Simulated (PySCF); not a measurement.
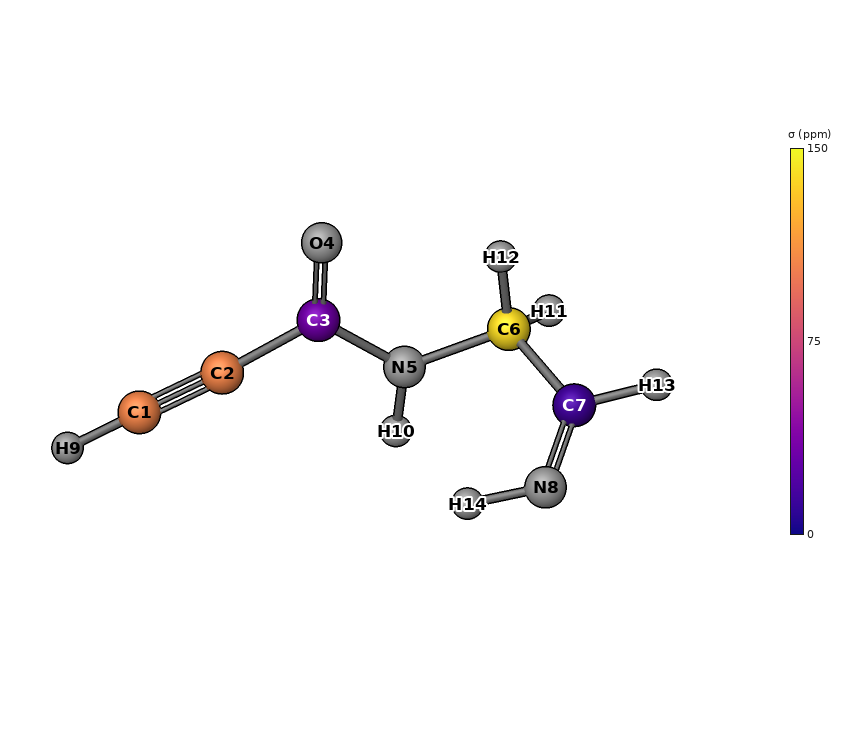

Atoms are coloured by their isotropic NMR shieldings (C only, the others grey). Geometry: an end point of a reaction path computed with GFN2-xTB. Properties computed with GIAO PBE0/pcSseg-1 NMR shielding, non-relativistic, gas phase (PySCF 2.14.0).

Give the isotropic NMR shieldings of the C atoms atom by atom.

```
atom  σ (ppm)
  C1    105.5
  C2    105.5
  C3     32.7
  C6    140.0
  C7     15.3
```

Cost: the PBE0/pcSseg-1 NMR shielding run behind this (14 atoms in its input) took 16 s of wall time on one thread of Arm Neoverse V1, with a peak memory of 0.74 GiB. The host was shared with other jobs, which can slow a run.
